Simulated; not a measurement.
# CGaOP (SMILES P#C[O][Ga]): what the fields show

```yaml
atoms:
  - { symbol: C, position_ang: [1.0011, 0.0533, -0.4969] }
  - { symbol: Ga, position_ang: [-1.5533, 0.8331, 1.0503] }
  - { symbol: O, position_ang: [-0.1684, 0.0515, -0.0283] }
  - { symbol: P, position_ang: [2.4539, 0.0450, -1.0861] }
```

Geometry: PBE0-D3(BJ)/pcseg-1.

Level of theory: isolated molecule in a Gaussian basis; Kohn-Sham density functional theory, functional PBE0.

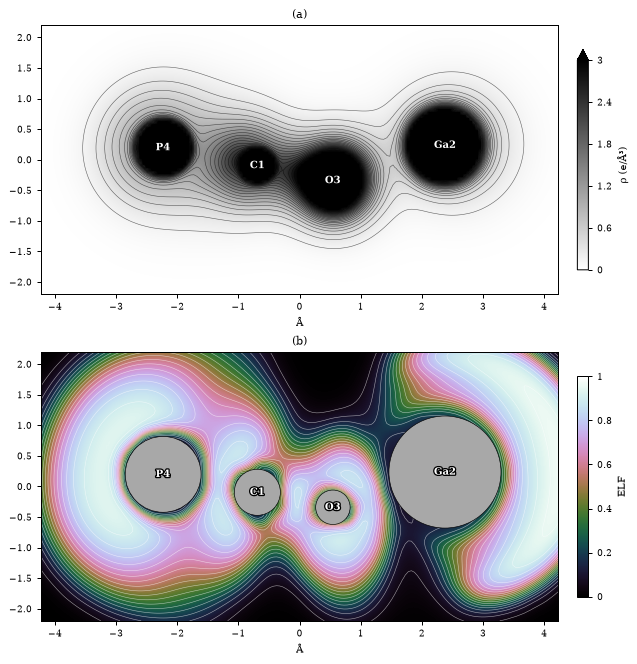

Figure 1. (a) total electron density; (b) ELF on the molecular plane. Grey discs cover the atomic cores in the ELF map.

### What do the fields say about this system?

- The plane passes through C, Ga, O and P nuclei.
- C–O (1.26 Å): ρ is about 2.9 e/Å³ halfway; the ELF peaks at about 0.85 between the atoms: a short, strongly polar bond.
- C–P (1.57 Å): ρ at the midpoint is about 1.5 e/Å³; the ELF peaks at about 0.85 between the atoms: localised, covalent bonding.
- Ga–O (1.92 Å): the density is about 0.61 e/Å³ at the midpoint; the ELF peaks at about 0.85 in the valence shell of O, 0.6 Å from its nucleus, and is about 0.15 at the midpoint.
- The ELF also peaks beside O3 and P4, away from the bonds: lone-pair regions.

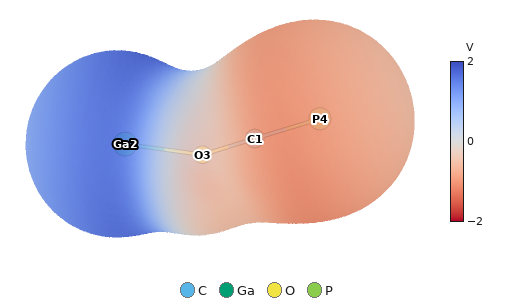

Figure 2. The electrostatic potential painted on the density surface at 0.001 e/bohr³, seen at a tilt; the colour scale runs from red (negative) to blue (positive).

### Where is the surface potential most negative and most positive?

The most negative region (about −1.1 V, or −25 kcal/mol for a unit charge) lies over C1 and P4, the most positive (about +1.7 V, or +39 kcal/mol for a unit charge) over Ga2.

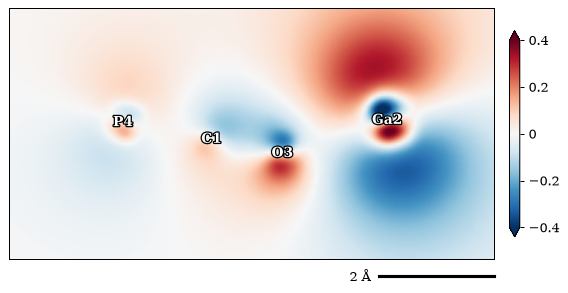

Figure 3. The LUMO on the molecular plane (values in Å⁻³ᐟ²; the overall sign is arbitrary).

### Describe this orbital and give its energy.

It lies mainly on Ga2 (about 90 %); it is symmetric in the molecular plane (an in-plane orbital: σ, lone-pair or in-plane π type). Its energy is −2.21 eV.

Cost: the run behind this (4 atoms in its input) needed 7.8 s of wall time on one thread of Arm Neoverse V1. Launch command: `dft run input.yaml --threads 1 --pin off --max-ram 2610MiB --events-out events.jsonl --progress --plain --runs-dir runs`. The host was shared, so the time is rough. The program was a development build.
